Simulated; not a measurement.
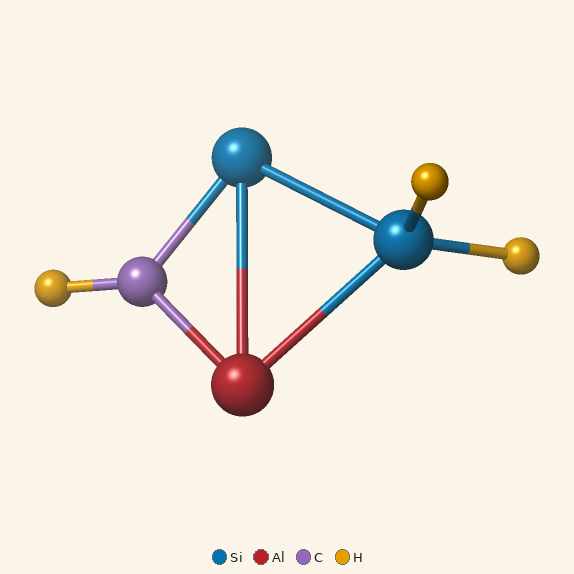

(Drawn from a calculation with the program.)

Rendered structure (ball-and-stick style).

Description:

It has 7 atoms: 1 carbon, 3 hydrogen, 1 aluminium and 2 silicon (CH₃AlSi₂). The point group is Cs. Coordination, clear cases only: 1 C trigonal planar.

The run behind this (7 atoms in its input) took 38 s on 2 threads of Arm Neoverse V1. The host was shared, and the program was a development build.
